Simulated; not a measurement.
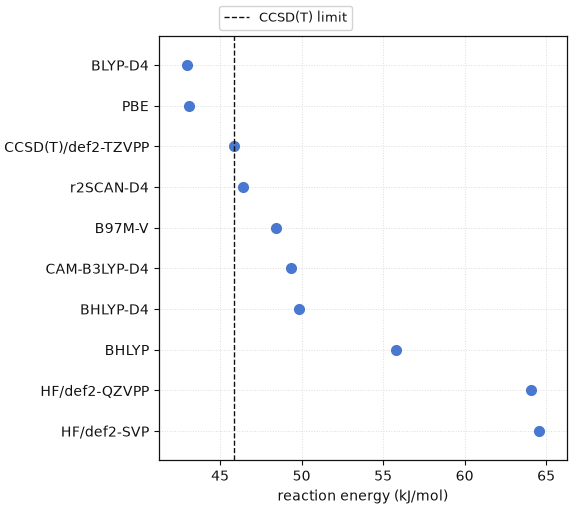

Electronic reaction energy of AlCl₃ ([Cl][Al]([Cl])[Cl]) + CH₄S (CS) → CH₃AlCl₂S (C[S][Al]([Cl])[Cl]) + HCl (Cl) (SMILES in brackets) at several levels (functionals in def2-TZVPP unless a basis is named), isolated molecules at PBE0-D4 triple-zeta geometries, minima by their frequencies, no zero-point or thermal terms. The line is frozen-core CCSD(T) at the basis limit (MP2 extrapolated from triple and quadruple zeta, plus CCSD(T) less MP2 in a smaller set). No dispersion term is added to PBE and BHLYP. The distance of CCSD(T)/def2-TZVPP and HF/def2-SVP to the limit includes basis error.

> What range do the values span, the line included?

From 43.0 kJ/mol (BLYP-D4) to 64.5 kJ/mol (HF/def2-SVP).

> Give the values.

```csv
level,kJ/mol,less CCSD(T) limit
BLYP-D4,43.0,−2.9
PBE,43.1,−2.7
CCSD(T)/def2-TZVPP,45.8,0.0
r2SCAN-D4,46.4,0.6
B97M-V,48.4,2.6
CAM-B3LYP-D4,49.4,3.5
BHLYP-D4,49.9,4.0
BHLYP,55.8,10.0
HF/def2-QZVPP,64.1,18.2
HF/def2-SVP,64.5,18.7
CCSD(T) limit,45.8,0.0
```

Caveats: one conformer of each flexible molecule.
